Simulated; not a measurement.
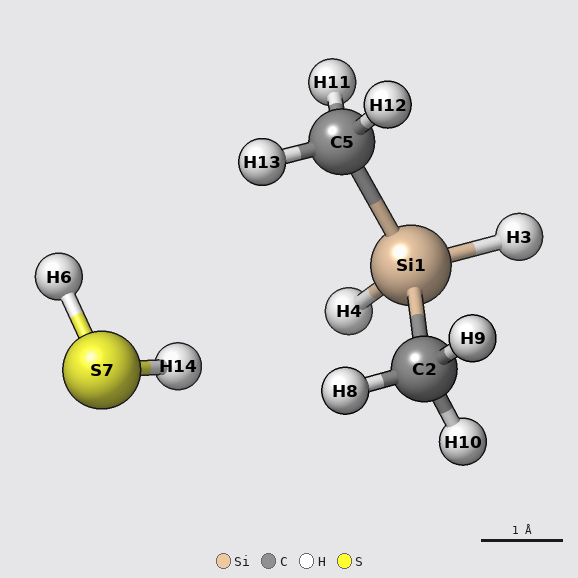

The atoms are numbered. The geometry was computed by an optimisation with PBE0-D4/def2-TZVP.

Which atoms are bonded, and how long are the bonds?

```
  bond  length (Å)
Si1–C2       1.870
Si1–H3       1.491
Si1–H4       1.495
Si1–C5       1.870
 C2–H8       1.093
 C2–H9       1.093
C2–H10       1.092
C5–H11       1.092
C5–H12       1.093
C5–H13       1.093
 H6–S7       1.341
S7–H14       1.343
```

Run time: the PBE0-D4/def2-TZVP run behind this (14 atoms in its input) took 83 s of wall time on 8 threads of Arm Neoverse V2. The host was shared, so the time is rough. The program was a development build.
